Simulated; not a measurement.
# Al/LiH/Os, plane by plane

A film of LiH between Al and Os, with empty space beyond the electrodes. The atoms were relaxed with PBE.

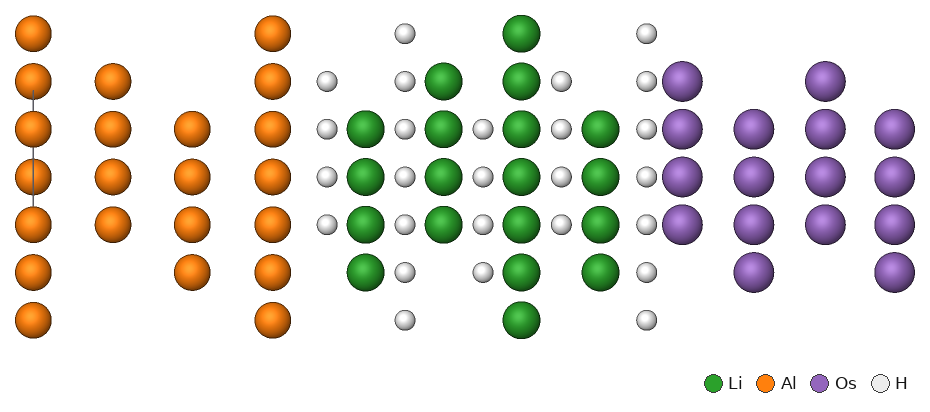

LiH has the rock-salt structure here. Left to right the picture shows four planes of Al, nine planes that each hold Li or H, and four planes of Os. From its first to its last plane the LiH film measures 9.49 Å. Next to it the electrodes' nearest planes stand 1.61 Å away on the left and 1.06 Å on the right. To share one net in the plane, the materials are stretched (+) or compressed (−) along the interface: Al by −0.8 % and Os by +3.1 %.

| plane | atoms | distance to the next (Å) |
| --- | --- | --- |
| 1 | 1 Al | 2.37 |
| 2 | 1 Al | 2.35 |
| 3 | 1 Al | 2.39 |
| 4 | 1 Al | 1.61 |
| 5 | 1 H | 1.14 |
| 6 | 1 Li | 1.17 |
| 7 | 1 H | 1.15 |
| 8 | 1 Li | 1.17 |
| 9 | 1 H | 1.14 |
| 10 | 1 Li | 1.18 |
| 11 | 1 H | 1.16 |
| 12 | 1 Li | 1.37 |
| 13 | 1 H | 1.06 |
| 14 | 1 Os | 2.12 |
| 15 | 1 Os | 2.12 |
| 16 | 1 Os | 2.05 |
| 17 | 1 Os |  |

The run (relaxation of atoms, PBE, Li4Al4H5Os4, 17 atoms, k-mesh 12×12×1, cutoff 420 eV) took 39 s on 4 threads of Arm Neoverse V1, shared host.
